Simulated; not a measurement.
```xyz
11

C    -2.1073   -1.2243    0.3478
N    -1.0659    1.0997    0.5086
Si   -0.3555   -0.4846    0.2547
Si   -2.7306    0.5548    0.6145
H    -2.2790   -1.9088    1.1920
H    -2.4584   -1.7066   -0.5767
H     0.3450   -0.6607   -1.0546
H     0.5868   -0.9336    1.3255
H    -0.6524    2.0225    0.5724
H    -3.6371    1.0820   -0.4514
H    -3.3965    0.8096    1.9289
```

Geometry: B3LYP-D3(BJ)/def2-SVP.

Level of theory: isolated molecule in a Gaussian basis; Kohn-Sham density functional theory, functional PBE0.

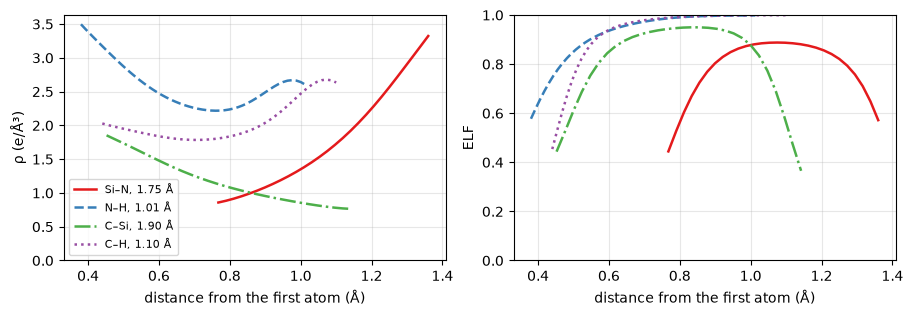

CH₇NSi₂. Total electron density and electron localisation function along straight lines between neighbouring atoms. The curves leave out the atomic cores.

Compare the contacts.

Si–N (1.75 Å): ρ is about 1 e/Å³ halfway; the ELF peaks at about 0.90 between the atoms: a shared but strongly polarised pair.
N–H (1.01 Å): the density is about 2.8 e/Å³ at the midpoint; the ELF climbs to about 1 towards the hydrogen, as it does in any bond to H: an ordinary covalent bond to hydrogen.
C–Si (1.90 Å): the density is about 0.9 e/Å³ at the midpoint; the ELF peaks at about 0.95 between the atoms; a shared electron pair.
C–H (1.10 Å): ρ at the midpoint is about 1.9 e/Å³; the ELF climbs to about 1 towards the hydrogen; a covalent bond by its length.

Cost: the run behind this (11 atoms in its input) took 8.1 s of wall time on 2 threads of Intel Xeon Platinum 8375C (Ice Lake). Launch command: `dft run input.yaml --threads 2 --pin off --max-ram 4350MiB --events-out events.jsonl --progress --plain --runs-dir runs`. The host was shared, and the program was a development build.
